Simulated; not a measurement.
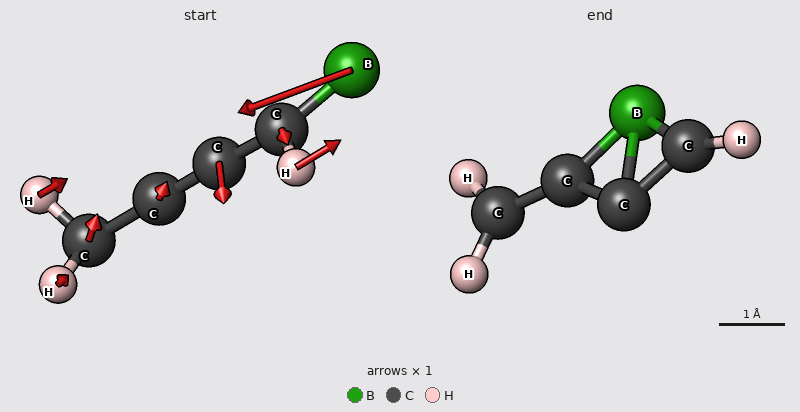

The structure of C$_{4}$H$_{3}$B before (left) and after (right) a relaxation, at one scale. The red arrows give the displacements, at their true length.

The picture is a ball-and-stick view, seen from a free direction.



These are results of an electronic-structure code, RKS PBE-D4/def2-SVP, not measurements. Set-up: force threshold 0.03 eV/Å; at most 250 steps.

> What changed between the two?

After 22 accepted moves (25 points after the start) the energy has fallen by 76.7 kcal/mol. The largest force component goes from 4.9 to 0.0068 eV/Å. The line search rejected the trial steps at points 5, 9, 20 of the run, counted from 0. The B atom moves most after the best rigid fit: 2.11 Å. Largest moves by element: B 2.11 Å, C 0.95 Å, H 0.83 Å. Among the contacts that change: B–C 3.824 → 1.520 Å, B–C 2.613 → 1.704 Å, C–C 1.236 → 1.463 Å, C–C 1.433 → 1.341 Å. New bonds form, among them: B–C (3.82 → 1.52 Å). Among the angles between lasting bonds that change: B–C–C 144.2° → 73.4°, C–C–C 175.5° → 113.0°, B–C–H 102.0° → 150.6°.

The run behind this (8 atoms in its input) needed 33 s of wall time on 2 threads of Arm Neoverse V1. The command was `dft run in.yaml --threads 2 --pin off --events-out ev --progress --plain --max-ram 4352MiB`. The host was shared, and the program was a development build.
